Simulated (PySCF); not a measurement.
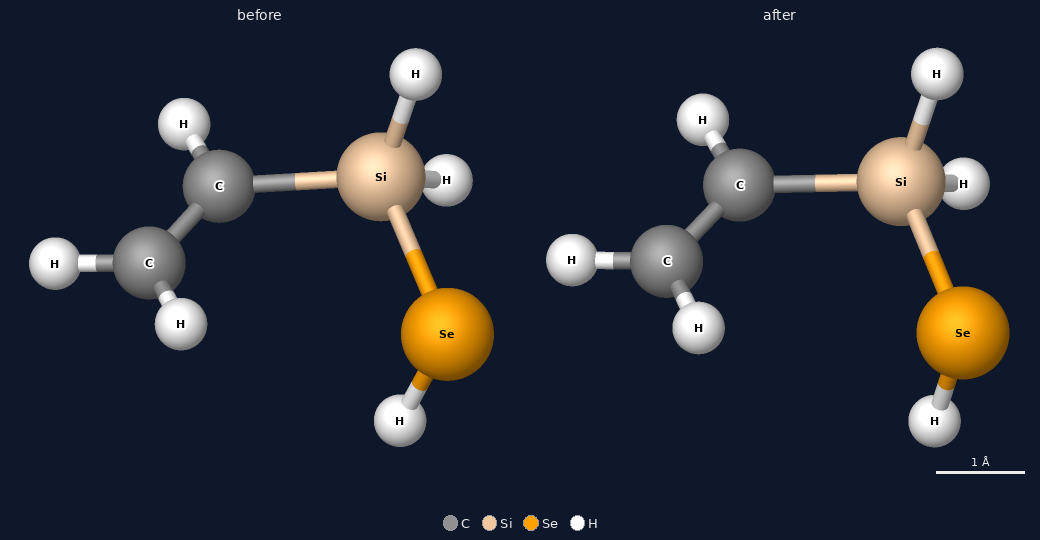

The structure of C$_{2}$H$_{6}$SeSi before (left) and after (right) a relaxation, at one scale.

A ball-and-stick model, seen at a tilt.

The start comes from GFN2-xTB. Its atoms were then displaced at random by about 0.01 Å.

These are results of PySCF, PBE0-D3(BJ)/def2-SVP geometry optimisation, gas phase, not measurements. 

### Summarise the run.

The energy falls by 13.0 kJ/mol in 6 geometry steps. An H atom moves most after the best rigid fit: 0.17 Å. Largest moves by element: H 0.17 Å, Se 0.10 Å, Si 0.06 Å, C 0.04 Å. Among the contacts that change: C–H 1.042 → 1.097 Å, Se–Si 2.332 → 2.289 Å, H–Se 1.434 → 1.472 Å, C–H 1.072 → 1.099 Å. Bond angles that change, for instance: Se–Si–H 106.3° → 110.3°, H–Si–H 111.5° → 108.4°, C–C–H 120.8° → 118.5°. Cost: 29 s on 1 thread of Arm Neoverse V2, with other jobs on the host.
